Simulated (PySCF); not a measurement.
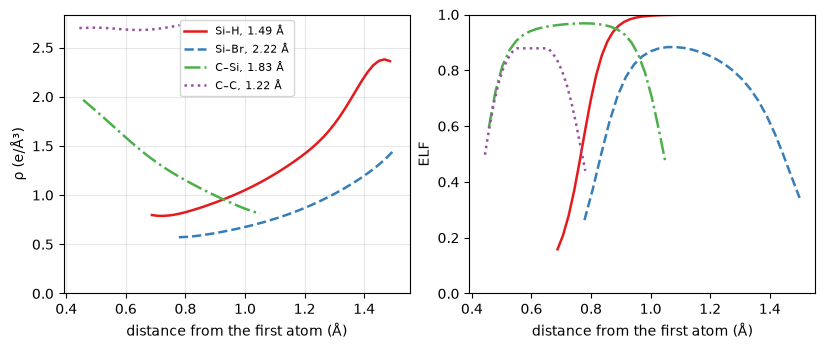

Figure 1: C₂H₅BrSi₂ (SMILES [SiH3]C#C[SiH2]Br). Electron density and ELF along straight lines between neighbouring atoms. The curves leave out the atomic cores.

Geometry: PBE0-D3(BJ)/def2-SVP.

The calculation used wB97X-D/def2-SVPD, SCF density, gas phase (PySCF).

Input

```
{"job": {"kind": "uv", "xc": "wB97X-D", "basis": "def2-SVPD", "dynamic": true, "nstates": 6, "ntriplets": 0}, "charge": 0, "multiplicity": 1}
Si     2.445722     0.338019     0.199837
C      0.631254     0.090622     0.031425
C     -0.572732    -0.087947    -0.102500
Si    -2.362185    -0.370853    -0.338642
Br    -3.450364    -0.007738     1.564783
H      2.722383     1.763775     0.534789
H      2.961749    -0.550558     1.279769
H      3.098925    -0.011060    -1.094242
H     -2.595373    -1.782931    -0.740158
H     -2.887730     0.571686    -1.360819
```

Run with:

```sh
OMP_NUM_THREADS=1 python probes_run.py task.json out
```

Compare the contacts.

Si–H (1.49 Å): ρ is about 0.79 e/Å³ halfway; the ELF climbs to about 1 towards the hydrogen, as it does in any bond to H.
Si–Br (2.22 Å): ρ is about 0.77 e/Å³ halfway; the ELF peaks at about 0.90 between the atoms (a polar covalent bond).
C–Si (1.83 Å): ρ is about 0.98 e/Å³ halfway; the ELF peaks at about 0.95 between the atoms: localised, covalent bonding.
C–C (1.22 Å): ρ is about 2.7 e/Å³ halfway; the ELF peaks at about 0.90 between the atoms (a multiple bond).

The TDDFT wB97X-D/def2-SVPD run behind this (10 atoms in its input) needed 28 s on one thread of Arm Neoverse V2, with a peak memory of 0.76 GiB. The host was shared with other jobs.
